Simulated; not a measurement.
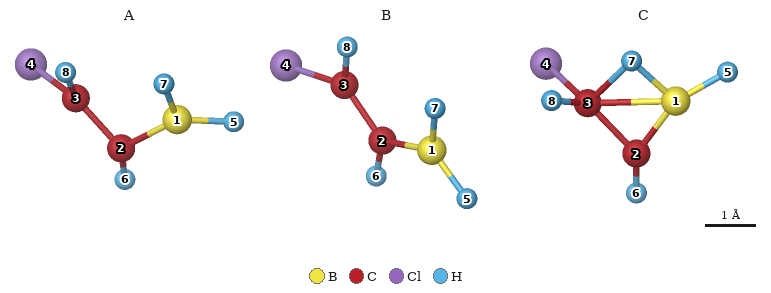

3 geometries from a converged minimum-energy path of C2H4BCl, shuffled. A ball-and-stick model, seen from a free direction.

All numbers below come from RKS r2SCAN-D4/6-31G* in the program. Set-up: 5 movable images; climbing image; force threshold 0.05 eV/Å; iteration limit 60; starting path through a guess of the saddle point.

### Which frame is the transition state?

C. In order along the path, whose images run from 0 to 6: C (image 2, +19.7 kcal/mol), A (image 4, −13.1 kcal/mol), B (image 6, −22.7 kcal/mol). A hydrogen atom shifts from one atom to another. Breaking: C3–H7 (1.09 → 1.48 at the top → 2.75 Å). Forming: B1–H7 (2.75 → 1.29 at the top → 1.20 Å).

Timing: of two timed runs behind this, the shorter took 52 s of wall time and the longer 2.9 min, on 2 threads of Arm Neoverse V2. The hosts were shared, so the times are rough. The program was a development build.
